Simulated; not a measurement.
# States layer by layer in CO/W(100)

The density of states of CO/W(100), projected onto the atoms of each layer (r²SCAN, 5 × 5 k-points in the plane). Symbols along the top name the layers, the dashed line is the Fermi level. The brightest or darkest 1 % of values share one colour.

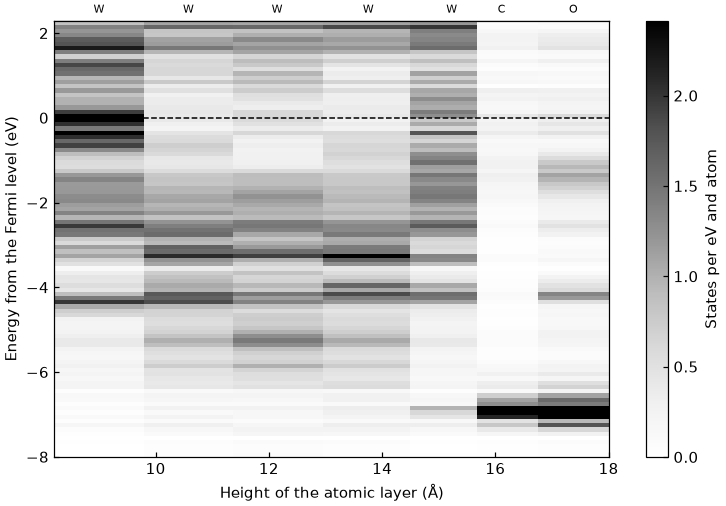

The filled O states in this window gather around −6.9 eV: 51 % of them lie within 0.75 eV of it. Within 1 eV of the Fermi level the W layer at 9.0 Å has the most states, 1.49 per eV and atom, and the C layer at 16.1 Å (one atom a cell, where full layers have four) the fewest, 0.21. There is one CO to 39.9 Å² of surface. CO sits on the upper face alone, in hollows; whether it would rather sit elsewhere isn't told here. The lower face is bare. Only some of the empty bands were computed, so the map stops below the last of them and may lack states near its top. Spin–orbit coupling is left out.

Measured cost: 18 min on 4 threads of Arm Neoverse V1, shared host (relaxation of atoms and DOS, r2SCAN, W20CO, 22 atoms, k-mesh 5×5×1, cutoff 500 eV).
